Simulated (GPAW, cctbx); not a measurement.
# TlI: deformation density and structure factors from DFT

Aim: compute the bonding part of the density of TlI, find which reflections carry it, and see how it biases an ordinary refinement.

The structure was built from the caesium chloride structure type, with a starting volume within about 10 % of a database entry's, and then relaxed; it need not be the stable form. All numbers below are calculated.

## 1. Relax the structure

The density hangs on the geometry, so cell and atoms are relaxed first, with the symmetry held. The cutoff is set higher than for the density because stress converges slowly with plane waves.

Settings: GPAW 26.7.0, PBE, 570 eV, 4×4×4 k-points, Fermi–Dirac width 0.05 eV, BFGS to 0.03 eV/Å.

```text
cell
1.0
     4.318117992    0.000000000    0.000000000
     0.000000000    4.318117992    0.000000000
     0.000000000    0.000000000    4.318117992
Tl I
1 1
Direct
0.000000000 0.000000000 0.000000000
0.500000000 0.500000000 0.500000000
```

```console
$ OMP_NUM_THREADS=1 mpirun -n 4 gpaw python run.py > gpaw.log
```

```text
BFGS:    0       -5.227408        0.075631
BFGS:    1       -5.227616        0.069625
BFGS:    2       -5.228674        0.006147
cell  4.2888 4.2888 4.2888  90.00 90.00 90.00
volume 78.890 A^3, largest force 0.000 eV/A, largest stress 0.02 GPa
```

After 2 steps the volume has changed by -2.0 % and the energy by -0.001 eV; the largest stress left is 0.02 GPa. It took 8 s on 4 cores of Arm Neoverse V2 (shared host), peak memory 0.68 GiB.

Relaxed structure: Pm-3m (no. 221), a = 4.2888 Å, b = 4.2888 Å, c = 4.2888 Å, α = 90.00°, β = 90.00°, γ = 90.00°.

```csv
atom,mult.,x,y,z
Tl1,1,0,0,0
I1,1,1/2,1/2,1/2
```

## 2. The all-electron density

X-rays see the whole electron density, so the PAW density is rebuilt with its core regions. Subtracting spherical free atoms from the same code cancels the cores and leaves the deformation density Δρ, the part due to bonding.

Settings: PBE, 450 eV, 5×5×5 k-points, Fermi–Dirac width 0.05 eV; primitive cell of 2 atoms.

```console
$ OMP_NUM_THREADS=1 mpirun -n 4 gpaw python run.py > gpaw.log
```

```text
|iter:   1|       0s |   -5.378380 | -1.05 |       |
|iter:   2|       0s |   -5.343044 | -2.74 | -1.39 |
|iter:   3|       0s |   -5.206368 | -1.99 | -1.43 |
...
|iter:   6|       1s |   -5.207081c| -5.93 | -3.25 |
|iter:   7|       1s |   -5.207086c| -6.91 | -3.63 |
|iter:   8|       1s |   -5.207086c| -8.03c| -4.65c|
```

```text
grid (42, 42, 42)  electrons 134.000  moved by bonding 0.300 e
deformation density beyond 0.5 A of the nuclei: max 0.026, min -0.018 e/A^3
atom        x       y       z   Voronoi charge  moment
Tl1    0.0000  0.0000  0.0000      0.258       0.00
I 2    0.5000  0.5000  0.5000     -0.258       0.00
mean inner potential of superposed free atoms 14.225 V
total magnetic moment 0.000 muB
```

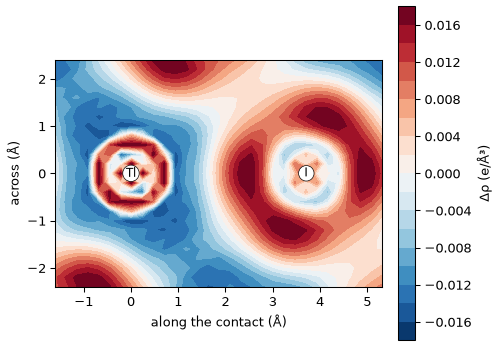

Deformation density in a plane through the shortest contact of the Tl atom at the origin; red gains electrons, blue loses them.

I gains most (-0.26 e) and Tl loses most (+0.26 e), as electronegativity suggests. Such charges fall far short of formal ones, since overlapping free atoms already put density on their neighbours. Along the shortest contact from the Tl atom at the map's origin, Tl–I at 3.71 Å, Δρ is +0.01 e/Å³ at the midpoint and highest, +0.02, 0.61 Å from Tl (points within 0.5 Å of a nucleus left out): little piles up between the atoms. Point values carry grid noise of about 0.01 e/Å³. The run needed 8 iterations, 4.2 s.

## 3. From the density to structure factors

The Fourier components of Δρ, added to those of the free atoms, give the static X-ray structure factors; the Mott–Bethe relation turns them into the Fourier components V of the potential that fast electrons feel.

```text
static structure factors of the conventional cell: F in electrons, V (Mott-Bethe) in volts
   h  k  l      d  |F| table  |F| free   |F| DFT   change   |V| free  |V| DFT  change %
   0  1  0  4.2888    27.514    27.465    27.269   -0.196     0.572    0.782     36.6
   0  1  1  3.0326   116.380   116.386   116.417    0.031     9.412    9.396     -0.2
   1  1  1  2.4761    26.461    26.403    26.485    0.082     0.569    0.540     -5.1
   0  2  0  2.1444   106.445   106.440   106.389   -0.051     7.364    7.377      0.2
   0  2  1  1.9180    25.234    25.179    25.249    0.070     0.603    0.588     -2.5
   1  2  1  1.7509    99.459    99.435    99.443    0.008     6.157    6.155     -0.0
   0  2  2  1.5163    94.031    93.987    94.003    0.016     5.345    5.343     -0.0
   1  2  2  1.4296    23.101    23.081    23.084    0.003     0.584    0.584     -0.1
   0  3  0  1.4296    23.101    23.081    23.098    0.017     0.584    0.582     -0.3
   0  3  1  1.3562    89.563    89.510    89.509   -0.001     4.755    4.755      0.0
   1  3  1  1.2931    22.275    22.261    22.258   -0.002     0.558    0.558      0.0
   2  2  2  1.2381    85.753    85.704    85.707    0.003     4.301    4.301     -0.0
   0  3  2  1.1895    21.580    21.565    21.555   -0.009     0.529    0.530      0.1
   1  3  2  1.1462    82.433    82.397    82.399    0.002     3.939    3.939     -0.0
```

The largest X-ray change is -0.20 e on 010, 0.7 % of |F|. For electrons V goes as (Z − F)/g², so a change of F counts against Z − F, which is small at low angle and wherever the atoms' terms cancel: |V| of 010 moves by +36.6 % (0.57 to 0.78 V) against -0.7 % in |F|. The last three rows change by 0.01 e or less, against 0.20 e at the top: the effect is concentrated at low angle. The tabulated Hartree–Fock atoms differ from the free DFT atoms by up to 0.06 e, so the choice of reference atom matters too.

## 4. The functional ladder

The same geometry is run with other functionals, to see whether the bonding signal is larger than the spread between approximations. Free atoms are LDA for LDA and PBE otherwise, meta-GGAs and hybrids keep PBE cores; hybrids take a coarser mesh, so PBE is repeated on it.

| run | ΔF 010 (e) | ΔF 111 (e) | ΔF 021 (e) | q(I) (e) | moved (e) | time |
| --- | --- | --- | --- | --- | --- | --- |
| PBE | -0.196 | +0.082 | +0.070 | -0.258 | 0.300 | 4.2 s |
| LDA | -0.182 | +0.077 | +0.063 | -0.239 | 0.279 | 3.8 s |
| RPBE | -0.208 | +0.092 | +0.081 | -0.278 | 0.342 | 4.2 s |
| r2SCAN | -0.206 | +0.111 | +0.104 | -0.290 | 0.360 | 21 s |
| HSE06 3×3×3 | -0.213 | +0.109 | +0.106 | -0.292 | 0.370 | 2.7 min |
| PBE 3×3×3 | -0.198 | +0.076 | +0.071 | -0.257 | 0.300 | 3.7 s |
| PBE 300 eV | -0.199 | +0.077 | +0.068 | -0.256 | 0.297 | 3.9 s |
| PBE 650 eV | -0.196 | +0.082 | +0.071 | -0.258 | 0.307 | 5.2 s |
| PBE 2×2×2 | -0.263 | +0.074 | +0.093 | -0.329 | 0.390 | 3.6 s |
| PBE width 1.2 (unsound) | -0.037 | +0.008 | +0.023 | -0.048 | 0.091 | 4.1 s |

At the base's settings ΔF(010) spans -0.208 to -0.182 e, a spread of 13 % of the PBE value; over the three listed reflections the spread is at most 59 %, so the sign holds and the size hangs on the functional. Like for like on the coarse mesh, ΔF(010) goes from -0.198 e (PBE) to -0.213 e (HSE06), at 43 times the time; the mesh alone moves PBE by -0.002 e. The run marked unsound (smearing far too wide) misses ΔF(010) by 0.159 e. The hybrid runs use crystal symmetry and a single coarse mesh, with no separate check of either. Times are from shared hosts.

## 5. What a spherical-atom refinement makes of it

Routine crystallography fits spherical atoms. To see the bias, intensities are simulated from tabulated atoms plus the DFT change ΔF, so that bonding alone can misfit (3694 reflections of the full sphere, merged to the counts below, to 0.45 Å, 1 % proportional noise plus counting noise, assumed isotropic U as listed, Δρ smeared by the mean U) and refined with cctbx over different ranges.

| range | data | R1 | GooF | U Tl1 (true 0.0047) | U I1 (true 0.0055) | largest shift (Å) | Δρ max, min (e/Å³) |
| --- | --- | --- | --- | --- | --- | --- | --- |
| all data | 127 | 0.0017 | 1.00 | 0.0047 | 0.0055 | 0.0000 | 0.20, -0.17 |
| low resolution, d > 0.84 | 28 | 0.0012 | 0.81 | 0.0048 | 0.0056 | 0.0000 | 0.04, -0.06 |
| high order, d < 0.75 | 93 | 0.0018 | 1.00 | 0.0047 | 0.0055 | 0.0000 | 0.13, -0.18 |
| occupancies free, d > 0.7 | 42 | 0.0015 | 0.97 | 0.0047 | 0.0055 | 0.0000 | 0.10, -0.11 |

With all data GooF is 1.00, so at this noise the bonding hardly shows; the top residual peak lies 0.73 Å from Tl and 2.98 Å from I. No U is off by more than 3 s.u. at low resolution. Symmetry fixes every coordinate, so the shifts are zero by construction. With Tl1 held at 1 and the scale free, the other occupancies refine to I1 1.001(0.001), within three s.u. of full.

## 6. Answer

Bonding moves 0.30 e in the primitive cell of TlI and changes the structure factors of the conventional cell in the table above by at most 0.20 e (010, 0.7 %). The shortest bond, Tl–I, has Δρ = +0.01 e/Å³ at its midpoint. At the base's settings ΔF(010) spans -0.208 to -0.182 e, a spread of 13 % of the PBE value; over the three listed reflections the spread is at most 59 %, so the sign holds and the size hangs on the functional. With all data GooF is 1.00, so at this noise the bonding hardly shows. Limits: static density, frozen cores, no spin–orbit coupling.

[Outputs are excerpts: Python notices, other lines and further rows are left out; steps that failed or that the build refused (PBEsol, TPSS) are not shown.]

[Logs are printed without paths, hosts, clocks, repeated set-up lines and the standing remarks that a program may print on its own settings, such as how far it seeks lower states.]
